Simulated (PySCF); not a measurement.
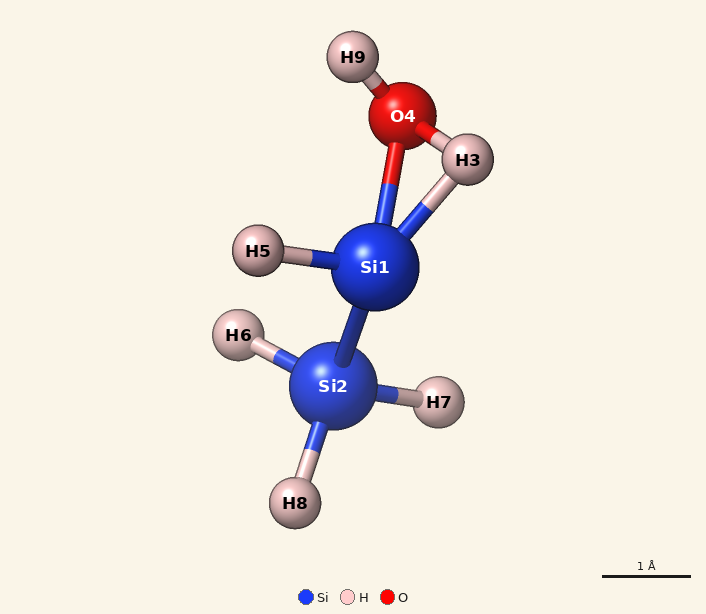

The view is orthographic, and the bar gives the scale. The computed structure is the end point of a PBE0-D4/def2-TZVP saddle-point search.

Reconstruct the coordinates (Å) as seen: x to the right, y up, z towards the viewer, origin at the mean of the atomic positions.

```xyz
9
H6OSi2
Si   0.27   0.09   0.99
Si  -0.21  -1.27  -0.86
H    1.33   1.32   1.13
O    0.59   1.82   0.24
H   -1.07   0.28   1.65
H   -1.29  -0.68  -1.70
H    1.00  -1.45  -1.71
H   -0.64  -2.61  -0.37
H    0.02   2.50   0.63
```

Time and hardware: a run of the calculation behind this (9 atoms in its input) took 1.8 min of wall time on 4 threads of Arm Neoverse V2. The host was shared with other jobs.
